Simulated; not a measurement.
# HNCO (isocyanic acid) at BCCD(T)/def2-TZVPP

What is the energy change on altering one bond length of HNCO (isocyanic acid) at BCCD(T)/def2-TZVPP? 

Program for the calculation: unnamed code.

46 further runs of the same task are left out: 46 set aside as unsound or not needed.

### Step 1. Starting point

The species is HNCO (4 atoms), meant as a singlet with charge 0. As SMILES, `N=C=O`. The shape is that of a PBE0-D4/def2-TZVP optimisation.

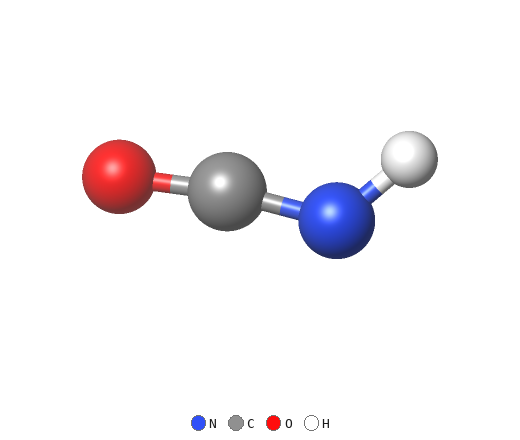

The structure, seen from a chosen angle (nitrogen blue, carbon grey, oxygen red, hydrogen white).

### Step 2. The energy at BCCD(T)/def2-TZVPP

Input file run.yaml:

```yaml
crystal:
  periodic: [false, false, false]
  atoms:
    - {symbol: "N", position_ang: [0.505000, -0.390800, -0.422600]}
    - {symbol: C, position_ang: [-0.462300, 0.160800, 0.046400]}
    - {symbol: O, position_ang: [-1.461800, 0.645200, 0.383400]}
    - {symbol: H, position_ang: [1.419000, -0.415200, -0.007200]}
basis:
  gaussian:
    orbitals: def2-TZVPP
correlation:
  method: bccd_t
  frozen_orbitals: {C: 1, H: 0, "N": 1, O: 1}
accuracy: high
scf:
  omitted_lower_state_checks: [cluster_reference, increment]
```

The run is started by

```sh
$ dft run run.yaml --threads 1 --pin off --max-ram 3480MiB --events-out events.jsonl --progress --plain --runs-dir runs
```

The program printed (excerpt; [...] marks lines left out):

```text
Warning: RAYON_NUM_THREADS=1 ignored (pool sized by the plan → 1); use --threads N
Functional definition: HF
  name "HF"
[...]
1681 factors; integrals over basis functions are off by at most 3.4e-9 eV
[...]
mean field -4567.09688770 eV, -167.8377149333 hartree, gradient 2.4e-8 eV, S^2 0.000000; 0 other end points of the search recorded, 0 dependent functions left out
3 core orbitals not correlated: weight in the atoms' cores, before any rotation towards them, 1.000 or more for the frozen orbitals, at most 0.000 for the correlated occupied ones
reference -4567.09688770 eV, -167.8377149333 hartree; 8, 8 occupied and 96, 96 virtual orbitals, 1681 factors
second order -15.63566314 eV of doubles, -0.00000000 eV of singles
cycle   1  -14.98878490 eV  change    6.5e-1 eV  update   1.1e-1
[...]
cycle  23  -15.52404614 eV  change   2.5e-10 eV  update  3.9e-10
perturbative correction -0.83026625 eV, -0.0305117219 hartree
Total energy: -4583.45120008 eV, -168.4387248283 hartree
Checks for a lower state left out: cluster_reference, increment
```

It took 26 s on 1 thread of Arm Neoverse V1, shared host; peak memory 1.1 GiB.

### Step 3. The distorted shape

Input file molecule.yaml:

```yaml
crystal:
  periodic: [false, false, false]
  atoms:
    - symbol: N
      position_ang: [-0.591815, -0.361520, -0.921087]
    - symbol: C
      position_ang: [-1.559115, 0.190080, -0.452087]
    - symbol: O
      position_ang: [-2.558615, 0.674480, -0.115087]
    - symbol: H
      position_ang: [1.419000, -0.415200, -0.007200]
basis:
  gaussian: {orbitals: def2-TZVPP}
correlation: {method: bccd_t, frozen_orbitals: {C: 1, H: 0, "N": 1, O: 1}}
accuracy: high
scf: {omitted_lower_state_checks: [cluster_reference, increment]}
```

The run is started by

```sh
$ dft run molecule.yaml --threads 1 --pin off --max-ram 3480MiB --events-out events.jsonl --progress --plain --runs-dir runs
```

The program printed (excerpt; [...] marks lines left out):

```text
Warning: RAYON_NUM_THREADS=1 ignored (pool sized by the plan → 1); use --threads N
Functional definition: HF
  name "HF"
[...]
1635 factors; integrals over basis functions are off by at most 3.0e-9 eV
[...]
mean field -4560.67742598 eV, -167.6018040664 hartree, gradient 6.9e-8 eV, S^2 0.000000; 1 other end points of the search recorded, 0 dependent functions left out; unrestricted orbitals would lower it
3 core orbitals not correlated: weight in the atoms' cores, before any rotation towards them, 1.000 or more for the frozen orbitals, at most 0.000 for the correlated occupied ones
reference -4560.67742598 eV, -167.6018040664 hartree; 8, 8 occupied and 96, 96 virtual orbitals, 1635 factors
second order -16.62605156 eV of doubles, -0.00000000 eV of singles
cycle   1  -15.82528921 eV  change    5.4e-2 eV  update   1.3e-1
[...]
cycle  37  -16.73365458 eV  change   -1.2e-9 eV  update   1.1e-9
perturbative correction -1.28667546 eV, -0.0472844511 hartree
WARN: these amplitudes may be one of several solutions (largest doubles amplitude 0.35, level shift 1.74 eV)
Total energy: -4578.69775602 eV, -168.2640389809 hartree
Checks for a lower state left out: cluster_reference, increment
```

It took 34 s on 1 thread of Arm Neoverse V1, shared host; peak memory 1.1 GiB.

### Step 4. What came out

At BCCD(T)/def2-TZVPP, 3 core orbitals frozen:

```
                                                         quantity          value
                                        first shape: total energy  -168.43872 Eh
         first shape: correlation energy (3 core orbitals frozen)     -601.0 mEh
                                      first shape: (T) correction     -30.51 mEh
                                    distorted shape: total energy  -168.26404 Eh
     distorted shape: correlation energy (3 core orbitals frozen)     -662.2 mEh
                                  distorted shape: (T) correction     -47.28 mEh
energy change with the N1–H4 bond stretched from 1.004 to 2.209 Å       4.753 eV
```

What this shows: With the N1–H4 bond stretched from 1.004 to 2.209 Å the energy rises by 4.75 eV (459 kJ/mol). The first shape isn't relaxed at this level, so the change isn't measured from a minimum. A restricted reference can't describe the breaking bond well at this length. The triples (first shape) make up 5.1 % of the correlation energy. The restricted solution (distorted shape) is unstable to spin breaking: an unrestricted one lies lower. The triples (distorted shape) make up 7.1 % of the correlation energy.
